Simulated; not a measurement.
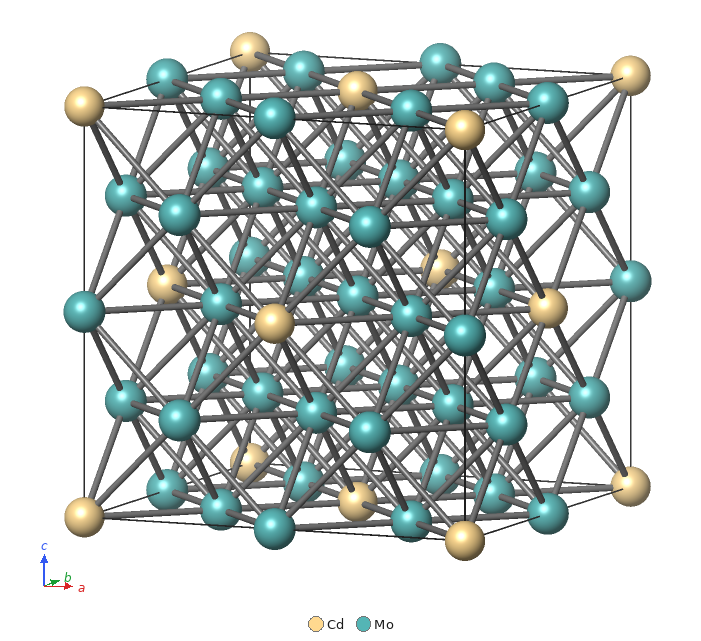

Crystal structure, ball-and-stick style, seen slightly off an axis. The frame is the conventional unit cell; atoms at its boundary are shown with their periodic copies. Cell: a = 8.04 Å, b = 8.04 Å, c = 8.04 Å, α = 90.00°, β = 90.00°, γ = 90.00°.

The structure was taken from a structure type filled with these elements by a generator (whether the compound takes this form wasn't checked). Earlier steps of the study, as a rule a relaxation of our own, may have changed the cell and positions, so they can lie some per cent off the listed ones. The program was used for an electronic-structure calculation on it.

> Summary of the structure:

It has the composition CdMo7. The atoms follow space group Fm-3m (No. 225); the Bravais lattice is face-centred cubic. One cell contains 4 Cd, 28 Mo, 32 atoms in all. Each Cd has twelve Mo in a cuboctahedral arrangement at about 2.8 Å. Mo takes two kinds of site: 4b with twelve Mo in a cuboctahedral arrangement at about 2.8 Å; 24d with ten Mo and two Cd in a cuboctahedral arrangement (about 2.8 Å to Mo, 2.8 Å to Cd). The bonds build a three-dimensional framework.

All computed values are from the program, DFT PBE, scalar-relativistic, plane waves, PAW. Settings: a basis cut at 420 eV, k-points about 0.17 Å⁻¹ apart, Gaussian smearing of 0.1 eV, no spin polarisation.

> What is the electronic character?

A metal: bands cross the Fermi level.

> How charged are the atoms, by the Bader scheme?

Cd -0.43 e; Mo +0.01 to +0.07 e.

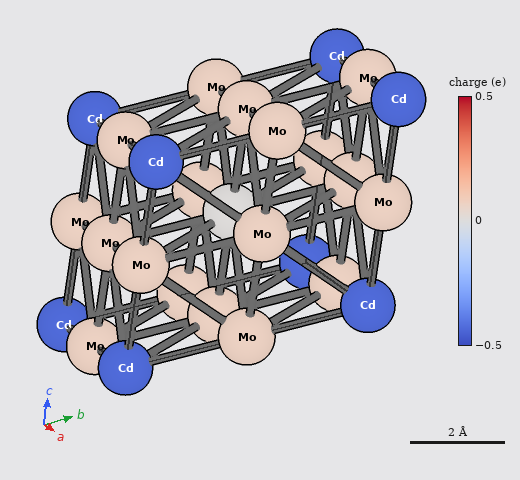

The atoms coloured by those charges. The run's cell of 8 atoms is drawn, so axes and origin can differ from the first picture.

> Do the forces and the stress vanish for this geometry?

Yes. All forces vanish to within 0.01 eV/Å. The pressure is 0.0 GPa, close to zero.

Run time: the PBE single point behind this (8 atoms in its input) took 2.9 min of wall time on one thread of Intel Xeon at 2.5 GHz (Skylake/Cascade Lake), with a peak memory of 0.75 GiB. Launch command: `dft run input.yaml --threads 1 --pin off --max-ram 2560MiB --backend cpu --events-out ev --progress --plain --runs-dir out`. The host was shared, and the program was a development build.
